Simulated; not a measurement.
Run report: MgNH2Cl, single-point calculation

- system: MgNH2Cl, SMILES [NH2][Mg][Cl]
- method: CCSD/def2-SVPD, RHF

The geometry comes from this level: PBE0-D4/def2-TZVP.

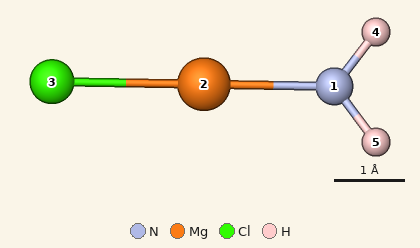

Fig. 1: The input geometry (ball-and-stick view, seen at a tilt; atoms are numbered from 1 in the order of the input). Sticks mark near contacts. Bond lengths as drawn: Cl–Mg 2.18 Å, H–N 1.01 Å and Mg–N 1.87 Å.

### Key numbers

| quantity | value |
| --- | --- |
| outcome | converged |
| total energy | −714.974602 hartree |
| SCF energy | −714.579458 hartree |
| MP2 energy | −714.952225 hartree |
| CCSD energy | −714.974602 hartree |
| correlation energy | −0.395144 hartree |
| basis functions | 84 |
| T1 diagnostic | 0.010 |
| SCF solution under orbital rotations | stable |
| hardware | 1 thread of Arm Neoverse V1, 24 GiB of memory available, shared host |
| wall time | 10 s |
| peak memory | 0.44 GiB |

### Input file
```yaml
crystal:
  periodic: [false, false, false]
  atoms:
    - {symbol: "N", position_ang: [-0.617700, 0.544600, -0.444600]}
    - {symbol: Mg, position_ang: [0.624500, -0.561800, 0.418000]}
    - {symbol: Cl, position_ang: [2.072300, -1.850800, 1.423300]}
    - {symbol: H, position_ang: [-0.787700, 1.519100, -0.248100]}
    - {symbol: H, position_ang: [-1.241500, 0.275300, -1.190000]}
basis:
  gaussian: {orbitals: def2-SVPD}
accuracy: high
correlation: {method: ccsd, frozen_orbitals: {Cl: 5, H: 0, Mg: 1, "N": 1}}
scf: {omitted_lower_state_checks: [cluster_reference, increment]}
```

Run as:
```bash
dft run run.yaml --threads 1 --pin off --max-ram 2610MiB --events-out events.jsonl --progress --plain --runs-dir runs
```

### What the program printed
```
Functional definition: HF
  name "HF"
  exchange = exact_x
  correlation = 0
these checks for a lower state are left out or cut short: cluster_reference, increment
1539 factors; integrals over basis functions are off by at most 3.7e-9 eV
mean field evaluation 1: about -19441.6666 eV, gradient 3.6e1 eV
mean field evaluation 2: about -19441.7237 eV, gradient 3.6e1 eV
mean field evaluation 4: about -19444.6649 eV, gradient 2.1e0 eV
mean field evaluation 8: about -19444.6976 eV, gradient 7.1e-4 eV
mean field -19444.69763605 eV, -714.5794580352 hartree, gradient 1.4e-8 eV, S^2 0.000000; 0 other end points of the search recorded, 0 dependent functions left out
7 core orbitals not correlated: weight in the atoms' cores, before any rotation towards them, 1.000 or more for the frozen orbitals, at most 0.000 for the correlated occupied ones
reference -19444.69763605 eV, -714.5794580352 hartree; 12, 12 occupied and 65, 65 virtual orbitals, 1539 factors
second order -10.14350165 eV of doubles, -0.00000000 eV of singles
cycle   1  -10.50566903 eV  change   -3.6e-1 eV  update   6.6e-2
cycle   2  -10.70480730 eV  change   -2.0e-1 eV  update   1.9e-2
cycle   3  -10.75513347 eV  change   -5.0e-2 eV  update   1.0e-2
cycle   4  -10.75333137 eV  change    1.8e-3 eV  update   2.6e-3
cycle   5  -10.75238157 eV  change    9.5e-4 eV  update   1.1e-3
cycle   6  -10.75246056 eV  change   -7.9e-5 eV  update   3.4e-4
cycle   7  -10.75240584 eV  change    5.5e-5 eV  update   1.2e-4
cycle   8  -10.75241074 eV  change   -4.9e-6 eV  update   3.7e-5
cycle   9  -10.75241401 eV  change   -3.3e-6 eV  update   1.2e-5
cycle  10  -10.75240822 eV  change    5.8e-6 eV  update   3.9e-6
cycle  11  -10.75240692 eV  change    1.3e-6 eV  update   1.4e-6
cycle  12  -10.75240791 eV  change   -9.8e-7 eV  update   5.4e-7
cycle  13  -10.75240827 eV  change   -3.7e-7 eV  update   1.9e-7
cycle  14  -10.75240846 eV  change   -1.9e-7 eV  update   7.6e-8
cycle  15  -10.75240848 eV  change   -1.9e-8 eV  update   3.1e-8
cycle  16  -10.75240848 eV  change    3.2e-9 eV  update   1.9e-8
cycle  17  -10.75240891 eV  change   -4.4e-7 eV  update   9.0e-8
cycle  18  -10.75240893 eV  change   -1.5e-8 eV  update   2.0e-8
cycle  19  -10.75240893 eV  change   -4.7e-9 eV  update   5.7e-9
cycle  20  -10.75240893 eV  change  -2.2e-10 eV  update   2.2e-9
Total energy: -19455.45004498 eV, -714.9746017752 hartree
Checks for a lower state left out: cluster_reference, increment
```
